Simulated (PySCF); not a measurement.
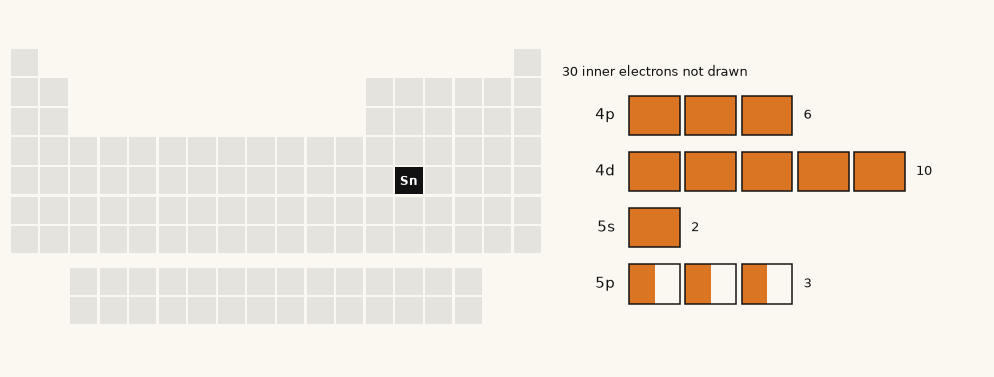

*Left, the place of tin in the periodic table; right, the outer shells of the nominal configuration: a box for each of the 2l + 1 orbitals, shaded by the share of the shell that is filled, with the electron count at the right.*

**Atomic calculation for Sn⁻**

Sn⁻, configuration 1s2 2s2 2p6 3s2 3p6 3d10 4s2 4p6 4d10 5s2 5p3, multiplicity 4. Computed at this level: unrestricted LDA, ANO-RCC-VTZP, spin-free X2C-1e, Gaussian nucleus (PySCF).

**The input**
```python
from pyscf import gto, scf, dft, mp, cc
import basis_set_exchange as bse
mol = gto.M(atom="Sn 0 0 0", charge=-1, spin=3, symmetry="D2h",
            basis=gto.basis.parse(bse.get_basis("ANO-RCC-VTZP", elements=["Sn"], fmt="nwchem")),
            nucmod="G")
mf = dft.UKS(mol, xc="LDA,VWN").sfx2c1e()
mf.irrep_nelec = {'Ag': (9, 9), 'B1g': (2, 2), 'B2g': (2, 2), 'B3g': (2, 2), 'B1u': (4, 3), 'B2u': (4, 3), 'B3u': (4, 3)}
mf.kernel()
```

The script is an equivalent of what the driver set up; the driver started from orbitals of its own, so the log can be shorter than this script's would be, and it computed the properties (radii, ⟨L²⟩, response) afterwards. It held the occupations shell by shell, which the script's counts by irreducible representation don't always enforce.

Hardware: 1 CPU thread, shared host.

**Log (extracts)**
```
damping factor = 0
level_shift factor = 0
DIIS = <class 'pyscf.scf.diis.CDIIS'>
diis_start_cycle = 1
diis_space = 10
diis_damp = 0
SCF conv_tol = 1e-09
SCF conv_tol_grad = None
number electrons alpha = 27  beta = 24
XC functionals = LDA,VWN
    P. A. M. Dirac.,  Math. Proc. Cambridge Philos. Soc. 26, 376 (1930)
    F. Bloch.,  Z. Phys. 57, 545 (1929)
    S. H. Vosko, L. Wilk, and M. Nusair.,  Can. J. Phys. 58, 1200 (1980)
cycle= 1 E= -6170.32191475138  delta_E= -0.0199  |g|= 0.0491  |ddm|= 0.182
cycle= 2 E= -6170.32218104885  delta_E= -0.000266  |g|= 0.0187  |ddm|= 0.0904
cycle= 3 E= -6170.32247259948  delta_E= -0.000292  |g|= 0.0126  |ddm|= 0.0571
cycle= 4 E= -6170.32255824452  delta_E= -8.56e-05  |g|= 0.00172  |ddm|= 0.0147
cycle= 5 E= -6170.32255972857  delta_E= -1.48e-06  |g|= 2.24e-05  |ddm|= 0.00246
cycle= 6 E= -6170.32255972925  delta_E= -6.8e-10  |g|= 8e-07  |ddm|= 5.12e-05
converged SCF energy = -6170.32255972925  <S^2> = 3.7506241  2S+1 = 4.000312
```

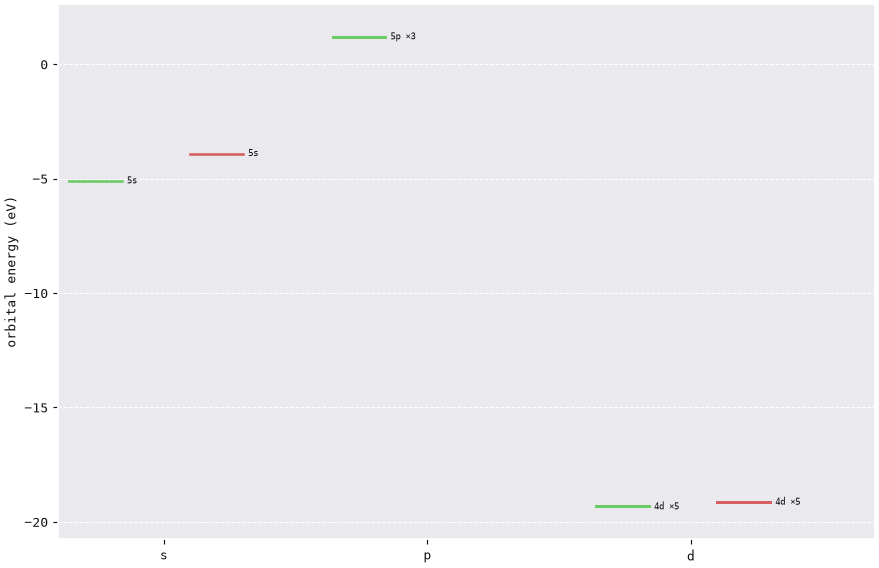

*Orbital energies of the mean field, from the top down to −19.3 eV, by angular momentum, α spin at the left of each column and β at the right; ×n counts the orbitals under one label.*

The highest filled orbital is 5p α at 1.19 eV, the lowest empty one p β at 2.39 eV. A filled level above zero isn't a property of the atom (see the remarks).

**Results in brief**

| quantity | value |
| --- | --- |
| outcome | converged; a filled orbital lies above zero |
| total energy | −6170.3226 hartree |
| ⟨S²⟩ | 3.751 |
| SCF iterations | 6 |
| CPU time | 0.69 s (integrals apart) |

**Remarks**

The highest filled orbital (5p, 1.19 eV) lies above zero. That is common for anions, where the functional's self-interaction leaves the outer electrons unbound; only the finite basis holds them, so such levels depend on it.
